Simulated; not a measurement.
Run report: GeH3F, geometry relaxation

System: GeH3F.
Method: RKS PBE/def2-SVP.

The input holds or restrains some coordinates. It belongs to a series of runs on one base structure; here: pulled along the bonds that form and break, towards end A.

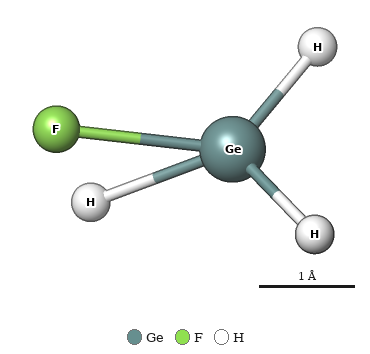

The input geometry (ball-and-stick view, seen at a tilt). Sticks mark near contacts.

**Results in brief**

| quantity | value |
| --- | --- |
| outcome | converged under the restraints of the input |
| total energy | −59263.3527 eV |
| mean-field energy | −59263.3527 eV |
| largest force (length of the vector) at the end, held atoms and coordinates included | 2.440 eV/Å |
| hardware | 1 thread of Intel Xeon (Granite Rapids), 32 GiB of memory available, shared host |
| wall time | 3.9 s |
| peak memory | 0.12 GiB |

**Input file**
```yaml
crystal:
  periodic: [false, false, false]
  atoms:
    - { symbol: Ge, position_ang: [0.0, 0.0, 0.0] }
    - { symbol: F, position_ang: [1.0779, 0.0, 1.5402] }
    - { symbol: H, position_ang: [1.6981, 0.0, 0.4233] }
    - { symbol: H, position_ang: [-0.73, 1.2648, -0.5162] }
    - { symbol: H, position_ang: [-0.73, -1.2648, -0.5162] }
basis:
  gaussian: { orbitals: def2-SVP }
hamiltonian:
  xc: pbe
relax:
  f_tol: 0.15
  max_steps: 25
  restrain:
    - { distance: [1, 2], at: 2.12, k: 30.0 }
    - { distance: [0, 1], at: 1.68, k: 30.0 }
    - { distance: [0, 2], at: 1.55, k: 30.0 }
```

Command:
```bash
dft run input.yaml --threads 1 --pin off --max-ram 2048MiB --backend cpu --events-out ev --progress --plain --runs-dir out
```

**Log**
```
The last accepted step is kept in [file] (removed where the run ends without a failure and the disk answers)
Engine: dft, x86_64-unknown-linux-gnu
Functional definition: PBE
  parameter kappa = 0.804
  parameter beta = 0.06672455060314922
  exchange = pbe_x(kappa = kappa, mu = beta*pi^2/3)
  correlation = pbe_c(beta = beta)
673 factors; their error is unknown
mean field evaluation 1: about -59258.2627 eV, gradient 3.7e1 eV
mean field evaluation 2: about -59234.4327 eV, gradient 1.2e2 eV
mean field evaluation 4: about -59260.2246 eV, gradient 8.8e0 eV
mean field evaluation 8: about -59260.3544 eV, gradient 1.1e-1 eV
mean field evaluation 16: about -59260.3544 eV, gradient 6.9e-5 eV
mean field -59260.35440284 eV, -2177.7778561934 hartree, gradient 6.9e-5 eV, S^2 0.000000; 0 other end points of the search recorded, 0 dependent functions left out
the calculation of the forces begins
reference -59260.35443119 eV, -2177.7778572354 hartree; 22, 22 occupied and 39, 39 virtual orbitals, 673 factors
relax step   1: F+E_penalty+E_count = -59260.35440284 eV  Δ(F+E_penalty+E_count) = +0.000e0 eV  max|allowed force component| = 4.000e0 eV/Å  E_restraint = 11.84591625 eV  max|allowed force component, restraints' pulls added| = 2.607e1 eV/Å  Δτ_max = 0.0000 Å  (26 SCF iters, accepted)
  distance F 1 - H 2 = 1.2775 Å
  distance Ge 0 - F 1 = 1.8799 Å
  distance Ge 0 - H 2 = 1.7501 Å
these checks for a lower state are left out or cut short: starts, cluster_reference, orbital_swaps, neighbouring_geometries, increment
673 factors; their error is unknown
mean field -59261.78207024 eV, -2177.8303220026 hartree, gradient 7.0e-5 eV, S^2 0.000000; 0 other end points of the search recorded, 0 dependent functions left out
the calculation of the forces begins
reference -59261.78209834 eV, -2177.8303230352 hartree; 22, 22 occupied and 39, 39 virtual orbitals, 673 factors
relax step   2: F+E_penalty+E_count = -59261.78207024 eV  Δ(F+E_penalty+E_count) = -1.428e0 eV  max|allowed force component| = 2.470e0 eV/Å  E_restraint = 4.11835792 eV  max|allowed force component, restraints' pulls added| = 1.552e1 eV/Å  Δτ_max = 0.1947 Å  (28 SCF iters, accepted)
  distance F 1 - H 2 = 1.6368 Å
  distance Ge 0 - F 1 = 1.8673 Å
  distance Ge 0 - H 2 = 1.6272 Å
these checks for a lower state are left out or cut short: starts, cluster_reference, orbital_swaps, neighbouring_geometries, increment
673 factors; their error is unknown
mean field -59262.68942485 eV, -2177.8636666695 hartree, gradient 5.9e-5 eV, S^2 0.000000; 0 other end points of the search recorded, 0 dependent functions left out
the calculation of the forces begins
reference -59262.68945350 eV, -2177.8636677224 hartree; 22, 22 occupied and 39, 39 virtual orbitals, 673 factors
relax step   3: F+E_penalty+E_count = -59262.68942485 eV  Δ(F+E_penalty+E_count) = -9.074e-1 eV  max|allowed force component| = 1.797e0 eV/Å  E_restraint = 0.59142534 eV  max|allowed force component, restraints' pulls added| = 5.535e0 eV/Å  Δτ_max = 0.1949 Å  (29 SCF iters, accepted)
  distance F 1 - H 2 = 1.9765 Å
  distance Ge 0 - F 1 = 1.8128 Å
  distance Ge 0 - H 2 = 1.5849 Å
these checks for a lower state are left out or cut short: starts, cluster_reference, orbital_swaps, neighbouring_geometries, increment
673 factors; their error is unknown
mean field evaluation 32: about -59263.3749 eV, gradient 3.5e-1 eV
mean field -59263.32967890 eV, -2177.8871955720 hartree, gradient 3.1e-5 eV, S^2 0.000000; 0 other end points of the search recorded, 0 dependent functions left out
the calculation of the forces begins
reference -59263.32970736 eV, -2177.8871966178 hartree; 22, 22 occupied and 39, 39 virtual orbitals, 673 factors
relax step   4: F+E_penalty+E_count = -59263.32967890 eV  Δ(F+E_penalty+E_count) = -6.403e-1 eV  max|allowed force component| = 1.594e0 eV/Å  E_restraint = 0.08007390 eV  max|allowed force component, restraints' pulls added| = 1.237e0 eV/Å  Δτ_max = 0.1947 Å  (29 SCF iters, accepted)
  distance F 1 - H 2 = 2.1683 Å
  distance Ge 0 - F 1 = 1.7348 Å
  distance Ge 0 - H 2 = 1.5501 Å
these checks for a lower state are left out or cut short: starts, cluster_reference, orbital_swaps, neighbouring_geometries, increment
673 factors; their error is unknown
mean field -59263.35266344 eV, -2177.8880402382 hartree, gradient 3.2e-5 eV, S^2 0.000000; 0 other end points of the search recorded, 0 dependent functions left out
the calculation of the forces begins
reference -59263.35269192 eV, -2177.8880412848 hartree; 22, 22 occupied and 39, 39 virtual orbitals, 673 factors
relax step   5: F+E_penalty+E_count = -59263.35266344 eV  Δ(F+E_penalty+E_count) = -2.298e-2 eV  max|allowed force component| = 2.345e0 eV/Å  E_restraint = 0.06249455 eV  max|allowed force component, restraints' pulls added| = 1.430e-1 eV/Å  Δτ_max = 0.0434 Å  (24 SCF iters, accepted)
  distance F 1 - H 2 = 2.1741 Å
  distance Ge 0 - F 1 = 1.7102 Å
  distance Ge 0 - H 2 = 1.5320 Å
```

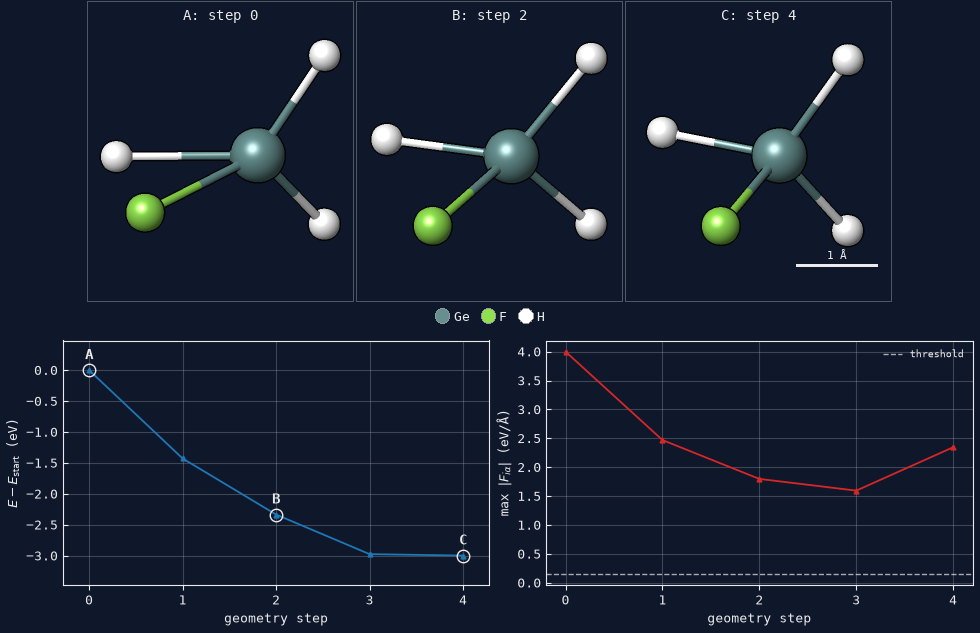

Frames of the restrained relaxation (ball-and-stick view, seen at a tilt) above the curves, on which the letters mark them (the first geometry is step 0 here and step 1 in the log).

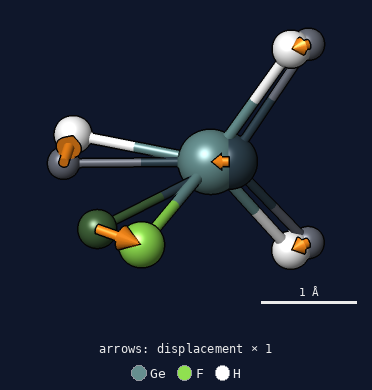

Start (faint) and end (solid) with the displacements as orange arrows, at true length (ball-and-stick view, seen at a tilt). The two geometries are laid on each other by the best rigid fit. Over 4 geometry steps the energy falls by 2.998 eV. The largest force component goes from 4 to 2.3 eV/Å. The largest move after the best rigid fit is that of F2, 0.55 Å. By element the largest moves are F 0.55 Å, H 0.54 Å, Ge 0.20 Å. Among the contacts that change: Ge1–H3 1.750 → 1.532 Å, Ge1–F2 1.880 → 1.710 Å, Ge1–H4 1.549 → 1.553 Å. Among the angles that change: F2–Ge1–H3 41.0° → 84.0°, F2–Ge1–H4 122.9° → 111.4°, H3–Ge1–H4 122.5° → 117.8°. (Atoms are counted from 1 in the order of the input.)

```
673 factors; their error is unknown
mean field -59263.35266344 eV, -2177.8880402382 hartree, gradient 3.2e-5 eV, S^2 0.000000; 1 other end points of the search recorded, 0 dependent functions left out
the calculation of the forces begins
reference -59263.35269192 eV, -2177.8880412848 hartree; 22, 22 occupied and 39, 39 virtual orbitals, 673 factors
Total energy: -59263.35269192 eV, -2177.8880412848 hartree
Atom 0 at     0.195154    -0.000000     0.050487 Å, force     0.345060    -0.000000    -1.090122 eV/Å
Atom 1 at     0.566261     0.000000     1.719965 Å, force    -0.676494     0.000000     2.344577 eV/Å
Atom 2 at     1.717069     0.000000    -0.124582 Å, force     0.254281     0.000000    -1.326809 eV/Å
Atom 3 at    -0.581242     1.281539    -0.357385 Å, force     0.038577    -0.029575     0.036177 eV/Å
Atom 4 at    -0.581242    -1.281539    -0.357385 Å, force     0.038577     0.029575     0.036177 eV/Å
Dipole moment:    -0.142046     0.000000    -0.391953 e Å
```

**Trajectory as extended XYZ (Å, eV, eV/Å), 5 frames, from step=1 to step=5**
```
5
Properties=species:S:1:pos:R:3:forces:R:3 step=1 energy=-59260.35440
Ge    0.0000    0.0000    0.0000    2.7321   0.0000  -3.2128
F     1.0779    0.0000    1.5402   -1.0247   0.0000   3.9997
H     1.6981    0.0000    0.4233   -0.5698   0.0000  -2.5196
H    -0.7300    1.2648   -0.5162   -0.5688   0.2675   0.8664
H    -0.7300   -1.2648   -0.5162   -0.5688  -0.2675   0.8664
5
Properties=species:S:1:pos:R:3:forces:R:3 step=2 energy=-59261.78207
Ge    0.1172    0.0000   -0.0039    1.9178   0.0000  -0.4339
F     0.9364    0.0000    1.6741   -1.9733   0.0000   1.6395
H     1.7260    0.0000    0.2403   -0.4999   0.0000  -2.4696
H    -0.7318    1.2578   -0.4897    0.2777  -0.2306   0.6320
H    -0.7318   -1.2578   -0.4897    0.2777   0.2306   0.6320
5
Properties=species:S:1:pos:R:3:forces:R:3 step=3 energy=-59262.68942
Ge    0.1801    0.0000    0.0634    0.8543   0.0000  -0.1237
F     0.7920    0.0000    1.7698   -1.7463   0.0000   0.5712
H     1.7649    0.0000    0.0493   -0.4577   0.0000  -1.7973
H    -0.7105    1.2447   -0.4757    0.6748  -0.4280   0.6749
H    -0.7105   -1.2447   -0.4757    0.6748   0.4280   0.6749
5
Properties=species:S:1:pos:R:3:forces:R:3 step=4 energy=-59263.32968
Ge    0.2013    0.0000    0.0518    0.5095   0.0000  -0.5796
F     0.5995    0.0000    1.7403   -0.8796   0.0000   1.5943
H     1.7438    0.0000   -0.1015   -0.0603   0.0000  -1.3249
H    -0.6143    1.2646   -0.3798    0.2152  -0.0955   0.1551
H    -0.6143   -1.2646   -0.3798    0.2152   0.0955   0.1551
5
Properties=species:S:1:pos:R:3:forces:R:3 step=5 energy=-59263.35266
Ge    0.1952    0.0000    0.0505    0.3451   0.0000  -1.0901
F     0.5663    0.0000    1.7200   -0.6765   0.0000   2.3446
H     1.7171    0.0000   -0.1246    0.2543   0.0000  -1.3268
H    -0.5812    1.2815   -0.3574    0.0386  -0.0296   0.0362
H    -0.5812   -1.2815   -0.3574    0.0386   0.0296   0.0362
```
